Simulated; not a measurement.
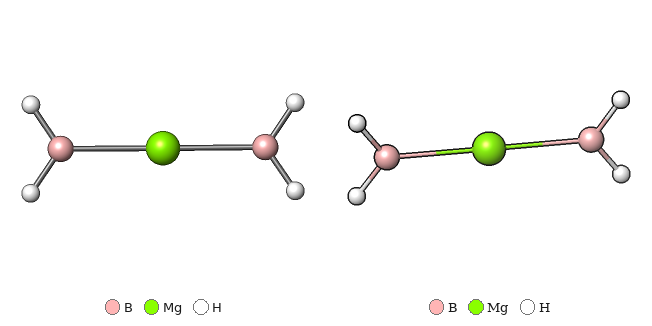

The same structure drawn twice, from different directions.

The geometry was computed by an optimisation with PBE0-D4/def2-TZVP. No frequency run is at hand to confirm it as a minimum.

> Which formula does it have?

B₂H₄Mg, 7 atoms: 2 boron, 4 hydrogen and 1 magnesium.

> Count the bonded pairs by element.

4 B–H, 2 B–Mg.

> Name some functional groups or characteristic bonds that it holds.

Among them: B–H bond.

> Give a SMILES string for it.

[BH2][Mg][BH2]

The PBE0-D4/def2-TZVP relaxation behind this (7 atoms in its input) took 11 s on 2 threads of Arm Neoverse V2. The host was shared with other jobs. The program was a development build.
